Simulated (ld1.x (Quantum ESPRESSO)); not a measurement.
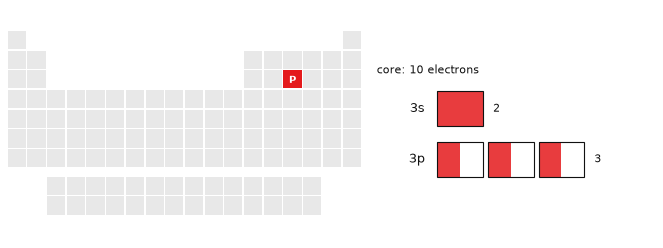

Fig. 1: Left, the place of phosphorus in the periodic table; right, the valence shells of the reference configuration: a box for each of the 2l + 1 orbitals, shaded by the share of the shell that is filled, with the electron count at the right.

**P: pseudopotential generation**

System: phosphorus (P, Z = 15), core [Ne], reference valence 3s2 3p3, valence charge 5.
Method: RRKJ potential, PBEsol, scalar-relativistic, made with ld1.x (Quantum ESPRESSO) 7.5.

### The input
```
 &input
   title='P', zed=15., rel=1, dft='PBESOL', iswitch=3,
   config='[Ne] 3s2 3p3 3d-2',
   nld=3, rlderiv=2.25, eminld=-3.0, emaxld=5.0, deld=0.02
 /
 &inputp
   pseudotype=2, tm=.false., lloc=2,
   nlcc=.true., new_core_ps=.true., rcore=0.40,
   file_pseudopw='P.UPF', file_wfcaegen='ae.wfc', file_wfcncgen='nc.wfc', file_beta='beta', file_chi='chi'
 /
3
3S  1  0   2.00   0.00  0.65  0.65  0.0
3P  2  1   3.00   0.00  2.05  2.05  0.0
3D  3  2  -2.00   0.05  2.00  2.00  0.0
 &test
   configts(1)='3s2 3p3'
 /
```

Hardware: 1 CPU thread, shared host.

Launched with:
```bash
ld1.x < P.in > P.out
```

### Log
```
     Program LD1 v.7.5
     --------------------------- All-electron run ----------------------------

     P
     scalar relativistic calculation

     atomic number is 15.00
     dft =PBESOL   lsd =0 sic =0 latt =0  beta=0.20 tr2=1.0E-14
     Exchange-correlation= PBESOL
                           (   1   4  10   8   0   0   0)
     mesh =1147 r(mesh) = 101.18493 a.u. xmin = -7.00 dx = 0.01250
     1 Ry =  13.60569312 eV, c = 137.03599908

     n l     nl                  e(Ry)          e(Ha)          e(eV)
     1 0     1S 1( 2.00)      -152.8972       -76.4486     -2080.2726
     2 0     2S 1( 2.00)       -12.7571        -6.3785      -173.5690
     2 1     2P 1( 6.00)        -9.1382        -4.5691      -124.3309
     3 0     3S 1( 2.00)        -1.0229        -0.5114       -13.9170
     3 1     3P 1( 3.00)        -0.4027        -0.2014        -5.4796

     final scf error:  1.5E-15 reached in  22 iterations

     Etot =    -682.627528 Ry,    -341.313764 Ha,   -9287.620663 eV

     Ekin =     684.620664 Ry,     342.310332 Ha,    9314.738660 eV
     Encl =   -1629.358797 Ry,    -814.679399 Ha,  -22168.555779 eV
     Eh   =     306.879675 Ry,     153.439837 Ha,    4175.310679 eV
     Exc  =     -44.769070 Ry,     -22.384535 Ha,    -609.114222 eV

     normalization and overlap integrals

     s(1S/1S) =  1.000000  <r> =   0.1037  <r2> =    0.0145  r(max) =   0.0675
     s(2S/2S) =  1.000000  <r> =   0.5205  <r2> =    0.3231  r(max) =   0.4187
     s(2P/2P) =  1.000000  <r> =   0.4857  <r2> =    0.2962  r(max) =   0.3559
     s(3S/3S) =  1.000000  <r> =   1.8976  <r2> =    4.1944  r(max) =   1.5753
     s(3P/3P) =  1.000000  <r> =   2.3706  <r2> =    6.7667  r(max) =   1.8302

     ------------------------ End of All-electron run ------------------------

     --------------------- Generating NC pseudopotential ---------------------

      Generating local pot.: lloc=2, matching radius rcloc =   2.0000

      Computing core charge for nlcc:

       r > 0.40 : true rho core
      Core charge pseudized with two Bessel functions
      Integrated core pseudo-charge :   8.42

      Wfc   3S  rcut= 0.649  Estimated cut-off energy=      413.97 Ry
     l=   0 Node at 0.64852793
      This function has    1 nodes for 0 < r <    0.649

 %%%%%%%%%%%%%%%%%%%%%%%%%%%%%%%%%%%%%%%%%%%%%%%%%%%%%%%%%%%%%%%%%%%%%%%%%%%%%%
     Error in routine compute_phi (1):
     phi has nodes before r_c
 %%%%%%%%%%%%%%%%%%%%%%%%%%%%%%%%%%%%%%%%%%%%%%%%%%%%%%%%%%%%%%%%%%%%%%%%%%%%%%

     stopping ...
```

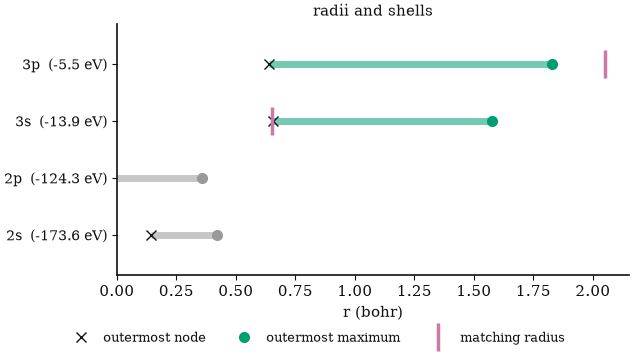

Fig. 2: Outer shells of the all-electron reference atom: each bar runs from the outermost node (or the nucleus) to the outermost maximum of u(r); the tick is the radius chosen for the pseudo-wave. Shells without a tick have no pseudo-wave of their own. Levels, nodes and maxima are from ld1.x, scalar-relativistic.

- Radii against the shells: 3s: 0.65 bohr, inside the outermost node; 3p: 2.05 bohr, outside the maximum.

### What the run reported

```tsv
quantity	value
outcome	ended with an error
wall time	0.63 s
```

### Diagnosis

The generator stopped with the message “compute_phi: phi has nodes before r_c”. In words: the RRKJ expansion in Bessel functions gave a pseudo-wave with a node inside its radius. The 3s radius (0.650 bohr) lies inside the outermost all-electron node (0.655 bohr).
